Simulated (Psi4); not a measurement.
## Run report: PO2 (charge +1), excited-state calculation (part 1 of 2)

PO2, charge +1, SMILES O=[P+]=O, computed with EOM-CCSD/6-31G**, RHF, DKH3 (Psi4 1.11).

The atoms were displaced at random from an optimised geometry.

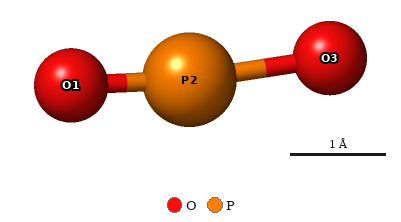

**Figure 1.** The input geometry (ball-and-stick view, seen at a tilt; atoms are numbered from 1 in the order of the input).

Input (calc.in):
```
memory 1600 mb

molecule geom {
  1 1
  O      0.750219     0.930949     0.480352
  P      0.040687     0.003621    -0.026790
  O     -0.810229    -1.166609    -0.456759
  symmetry c1
}

set basis 6-31G**
set scf_type pk
set roots_per_irrep [1]
set relativistic dkh
set dkh_order 3

e, wfn = properties('eom-ccsd', properties=['oscillator_strength'], return_wfn=True)
```

Run on 1 thread of AMD EPYC (Zen 5), 128 GiB of memory available, shared host.

Launched with:
```bash
psi4 calc.in calc.out -n 1
```

Output:
```
Psi4 1.11 release

   => Loading Basis Set <=

    Name: 6-31G**
    Role: ORBITAL
    Keyword: BASIS

         ---------------------------------------------------------
                                   SCF
                              RHF Reference
                        1 Threads,   1525 MiB Core
         ---------------------------------------------------------

  ==> Geometry <==

    Molecular point group: c1
    Full point group: Cs

    Geometry (in Angstrom), charge = 1, multiplicity = 1:

       Center              X                  Y                   Z               Mass
    ------------   -----------------  -----------------  -----------------  -----------------
         O           -1.235469171428    -0.495165750841     0.000000000000    15.994914619570
         P           -0.071312189754     0.019911339303     0.000000000000    30.973761998420
         O            1.373563487375     0.456607927975    -0.000000000000    15.994914619570

  Running in c1 symmetry.

  Rotational constants: A =    149.08092  B =      0.27231  C =      0.27182 [cm^-1]
  Rotational constants: A = 4469333.60468  B =   8163.79599  C =   8148.91098 [MHz]
  Nuclear repulsion =  104.147091276911482

  Charge       = 1
  Multiplicity = 1
  Electrons    = 30
  Nalpha       = 15
  Nbeta        = 15

  ==> Algorithm <==

  SCF Algorithm Type is PK.
  DIIS enabled.
  MOM disabled.
  Fractional occupation disabled.
  Guess Type is SAD.
  Energy threshold   = 1.00e-10
  Density threshold  = 1.00e-10
  Integral threshold = 1.00e-12

  ==> Primary Basis <==

  Basis Set: 6-31G**
    Blend: 6-31G**
    Number of shells: 20
    Number of basis functions: 49
    Number of Cartesian functions: 49
    Spherical Harmonics?: false
    Max angular momentum: 2

   => Loading Basis Set <=

    Name: (6-31G** AUX)
    Role: DECON
    Keyword: BASIS_RELATIVISTIC

  ==> Integral Setup <==

  Using in-core PK algorithm.
   Calculation information:
      Number of atoms:                   3
      Number of AO shells:              20
      Number of primitives:             57
      Number of atomic orbitals:        49
      Number of basis functions:        49

      Integral cutoff                 1.00e-12
      Number of threads:                 1

  Performing in-core PK
  Using 1501850 doubles for integral storage.
  We computed 21227 shell quartets total.
  Whereas there are 22155 unique shell quartets.

  ==> DiskJK: Disk-Based J/K Matrices <==

    J tasked:                  Yes
    K tasked:                  Yes
    wK tasked:                  No
    Memory [MiB]:             1144
    Schwarz Cutoff:          1E-12

    Computing 3-order Douglas-Kroll-Hess integrals.
    Adding Douglas-Kroll-Hess corrections to the potential integrals.
  Minimum eigenvalue in the overlap matrix is 7.7795385282E-03.
  Reciprocal condition number of the overlap matrix is 1.4125744650E-03.
    Using symmetric orthogonalization.

  ==> Pre-Iterations <==

  SCF Guess: Superposition of Atomic Densities via on-the-fly atomic UHF (no occupation information).

   -------------------------
    Irrep   Nso     Nmo
   -------------------------
     A         49      49
   -------------------------
    Total      49      49
   -------------------------

  ==> Iterations <==

                        Total Energy        Delta E     RMS |[F,P]|

   @RHF iter SAD:  -490.82145443717013   -4.90821e+02   0.00000e+00
   @RHF iter   1:  -490.61399224881905    2.07462e-01   1.21828e-02 ADIIS/DIIS
   @RHF iter   2:  -490.67429443153276   -6.03022e-02   1.07871e-02 ADIIS/DIIS
   @RHF iter   3:  -490.78024901571985   -1.05955e-01   1.36942e-03 ADIIS/DIIS
   @RHF iter   4:  -490.78214971602370   -1.90070e-03   6.41962e-04 ADIIS/DIIS
   @RHF iter   5:  -490.78274528180469   -5.95566e-04   1.92412e-04 ADIIS/DIIS
   @RHF iter   6:  -490.78291498395618   -1.69702e-04   9.11833e-05 DIIS
   @RHF iter   7:  -490.78297889592113   -6.39120e-05   1.80556e-05 DIIS
   @RHF iter   8:  -490.78298069633519   -1.80041e-06   3.64310e-06 DIIS
   @RHF iter   9:  -490.78298075552505   -5.91899e-08   1.37600e-06 DIIS
   @RHF iter  10:  -490.78298076856527   -1.30402e-08   5.56766e-07 DIIS
   @RHF iter  11:  -490.78298077134707   -2.78180e-09   2.23954e-07 DIIS
   @RHF iter  12:  -490.78298077184650   -4.99426e-10   5.10841e-08 DIIS
   @RHF iter  13:  -490.78298077186685   -2.03499e-11   7.29732e-09 DIIS
   @RHF iter  14:  -490.78298077186776   -9.09495e-13   2.21009e-09 DIIS
   @RHF iter  15:  -490.78298077186787   -1.13687e-13   1.07328e-09 DIIS
   @RHF iter  16:  -490.78298077186776    1.13687e-13   4.26790e-10 DIIS
   @RHF iter  17:  -490.78298077186633    1.42109e-12   9.65030e-11 DIIS
  Energy and wave function converged.

  ==> Post-Iterations <==

    Orbital Energies [Eh]
    ---------------------

    Doubly Occupied:

       1A    -80.684991     2A    -20.987821     3A    -20.985383
       4A     -8.039532     5A     -5.904495     6A     -5.900415
       7A     -5.900388     8A     -1.829706     9A     -1.678450
      10A     -1.061812    11A     -0.974624    12A     -0.974536
      13A     -0.943213    14A     -0.854559    15A     -0.854104

    Virtual:

      16A     -0.303316    17A     -0.191124    18A     -0.184315
      19A      0.064242    20A      0.132306    21A      0.142070
      22A      0.153957    23A      0.473195    24A      0.473197
      25A      0.602509    26A      0.644449    27A      0.681332
      28A      0.720436    29A      0.858376    30A      0.859004
      31A      0.893552    32A      1.026000    33A      1.032226
      34A      1.100950    35A      1.364579    36A      1.647821
      37A      1.717143    38A      1.717260    39A      1.795911
      40A      1.796658    41A      1.879718    42A      1.902849
      43A      2.345322    44A      2.351384    45A      2.788182
      46A      2.863132    47A      3.481382    48A      3.693086
      49A      3.917238

    Final Occupation by Irrep:
              A
    DOCC [    15 ]
    NA   [    15 ]
    NB   [    15 ]

  @RHF Final Energy:  -490.78298077186633

   => Energetics <=

    Nuclear Repulsion Energy =            104.1470912769114818
    One-Electron Energy =                -874.7120841098096662
    Two-Electron Energy =                 279.7820120610318213
    Total Energy =                       -490.7829807718663346

Computation Completed

Properties will be evaluated at   0.000000,   0.000000,   0.000000 [a0]

Properties computed using the SCF density matrix

 Multipole Moments:

 ------------------------------------------------------------------------------------
     Multipole            Electronic (a.u.)      Nuclear  (a.u.)        Total (a.u.)
 ------------------------------------------------------------------------------------

 L = 1.  Multiply by 2.5417464519 to convert [e a0] to [Debye]
 Dipole X            :         -0.3704888            0.0662759           -0.3042129
 Dipole Y            :          0.1160336           -0.0185051            0.0975285
 Dipole Z            :         -0.0000000           -0.0000000           -0.0000000
 Magnitude           :                                                    0.3194641

 ------------------------------------------------------------------------------------

	total time  =          1 seconds =       0.02 minutes
   => Loading Basis Set <=

    Name: (6-31G** AUX)
    Role: DECON
    Keyword: BASIS_RELATIVISTIC

 MINTS: Wrapper to libmints.

   Calculation information:
      Number of threads:                 1
      Number of atoms:                   3
      Number of AO shells:              20
      Number of SO shells:              20
      Number of primitives:             57
      Number of atomic orbitals:        49
      Number of basis functions:        49

      Number of irreps:                  1
      Integral cutoff                 1.00e-12
      Number of functions per irrep: [  49 ]

 OEINTS: Overlap, kinetic, potential, dipole, and quadrupole integrals
         stored in file 35.

      Computing two-electron integrals...done
      Computed 376526 non-zero two-electron integrals.
        Stored in file 33.

	Wfn Parameters:
	--------------------
	Wavefunction         = EOM_CCSD
	Number of irreps     = 1
	Number of MOs        = 49
	Number of active MOs = 49
	AO-Basis             = NONE
	Semicanonical        = false
	Reference            = RHF
	Print Level          = 1

	IRREP	# MOs	# FZDC	# DOCC	# SOCC	# VIRT	# FZVR
	-----	-----	------	------	------	------	------
	 A	   49	    0	    15	    0	    34	    0
	Transforming integrals...
	IWL integrals will be deleted.
	(OO|OO)...
	Presorting SO-basis two-electron integrals.
	Sorting File: SO Ints (nn|nn) nbuckets = 1
	Constructing frozen core operators
	Starting first half-transformation.
	Sorting half-transformed integrals.
	First half integral transformation complete.
	Starting second half-transformation.
	Two-electron integral transformation complete.
	(OO|OV)...
	Starting second half-transformation.
	Two-electron integral transformation complete.
	(OO|VV)...
	Starting second half-transformation.
	Two-electron integral transformation complete.
	(OV|OO)...
	Starting first half-transformation.
	Sorting half-transformed integrals.
	First half integral transformation complete.
	Starting second half-transformation.
	Two-electron integral transformation complete.
	(OV|OV)...
	Starting second half-transformation.
	Two-electron integral transformation complete.
	(OV|VV)...
	Starting second half-transformation.
	Two-electron integral transformation complete.
	(VV|OO)...
	Starting first half-transformation.
	Sorting half-transformed integrals.
	First half integral transformation complete.
	Starting second half-transformation.
	Two-electron integral transformation complete.
	(VV|OV)...
	Starting second half-transformation.
	Two-electron integral transformation complete.
	(VV|VV)...
	Starting second half-transformation.
	Two-electron integral transformation complete.
	Frozen core energy     =      0.00000000000000

	Size of irrep 0 of <ab|cd> integrals:      1.336 (MW) /     10.691 (MB)
	Total:                                     1.336 (MW) /     10.691 (MB)

	Size of irrep 0 of <ia|bc> integrals:      0.590 (MW) /      4.716 (MB)
	Total:                                     0.590 (MW) /      4.716 (MB)

	Size of irrep 0 of tijab amplitudes:       0.260 (MW) /      2.081 (MB)
	Total:                                     0.260 (MW) /      2.081 (MB)

	Nuclear Rep. energy          =    104.14709127691148
	SCF energy                   =   -490.78298077186633
	One-electron energy          =   -874.71208411175735
	Two-electron energy          =    279.78201206297865
	Reference energy             =   -490.78298077186719

	total time  =          0 seconds =       0.00 minutes
            **************************
            *                        *
            *        CCENERGY        *
            *                        *
            **************************

    Nuclear Rep. energy (wfn)     =  104.147091276911482
    SCF energy          (wfn)     = -490.782980771866335
    Reference energy    (file100) = -490.782980771867187

    Input parameters:
    -----------------
    Wave function   =     EOM_CCSD
    Reference wfn   =     RHF
    Brueckner       =     No
    Memory (Mbytes) =     1600.0
    Maxiter         =     50
    R_Convergence   =     1.0e-07
    E_Convergence   =     1.0e-08
    Restart         =     Yes
    DIIS            =     Yes
    AO Basis        =     NONE
    ABCD            =     NEW
    Cache Level     =     2
    Cache Type      =     LOW
    Print Level     =     1
    Num. of threads =     1
    # Amps to Print =     10
    Print MP2 Amps? =     No
    Analyze T2 Amps =     No
    Print Pair Ener =     No
    Local CC        =     No
    SCS-MP2         =     False
    SCSN-MP2        =     False
    SCS-CCSD        =     False

MP2 correlation energy -0.4916128635648435
                Solving CC Amplitude Equations
                ------------------------------
  Iter             Energy              RMS        T1Diag      D1Diag    New D1Diag    D2Diag
  ----     ---------------------    ---------   ----------  ----------  ----------   --------
     0        -0.491612863564843    0.000e+00    0.000000    0.000000    0.000000    0.157159
     1        -0.459428170753049    1.115e-01    0.017007    0.056197    0.056197    0.143403
     2        -0.479388287479074    5.452e-02    0.014887    0.048548    0.048548    0.159293
     3        -0.485972461753257    1.947e-02    0.018658    0.061068    0.061068    0.168197
     4        -0.485917876496522    5.640e-03    0.019498    0.063645    0.063645    0.170155
     5        -0.485806514070133    2.365e-03    0.019725    0.064456    0.064456    0.170587
     6        -0.485894492376301    1.222e-03    0.019897    0.065021    0.065021    0.170790
     7        -0.485882490642735    5.120e-04    0.019937    0.065203    0.065203    0.170732
     8        -0.485871560401039    2.158e-04    0.019948    0.065262    0.065262    0.170698
     9        -0.485881628443164    8.060e-05    0.019952    0.065290    0.065290    0.170708
    10        -0.485877072565814    4.780e-05    0.019952    0.065310    0.065310    0.170707
    11        -0.485878915340426    2.499e-05    0.019951    0.065316    0.065316    0.170713
    12        -0.485877563091891    1.314e-05    0.019952    0.065324    0.065324    0.170713
    13        -0.485877644707771    5.402e-06    0.019951    0.065326    0.065326    0.170715
    14        -0.485877755337191    2.093e-06    0.019951    0.065326    0.065326    0.170715
    15        -0.485877793069486    6.724e-07    0.019952    0.065326    0.065326    0.170715
    16        -0.485877809982888    3.091e-07    0.019952    0.065326    0.065326    0.170715
    17        -0.485877814647475    1.191e-07    0.019952    0.065326    0.065326    0.170715
    18        -0.485877816359538    3.789e-08    0.019952    0.065326    0.065326    0.170715

    Iterations converged.

    Largest TIA Amplitudes:
              9   0         0.0474647477
             11   1        -0.0446227657
             13   1         0.0440039091
             10   2        -0.0425881277
             14   2         0.0417592178
             10   0         0.0132645893
             14   0        -0.0127957615
             12  15         0.0124965745
             12   3        -0.0112220080
              8   0        -0.0110001324
```

The Psi4 run behind this (3 atoms in its input) needed 12 s on one thread of AMD EPYC 9R45 (Zen 5). The machine was shared with other jobs, which can slow a run.
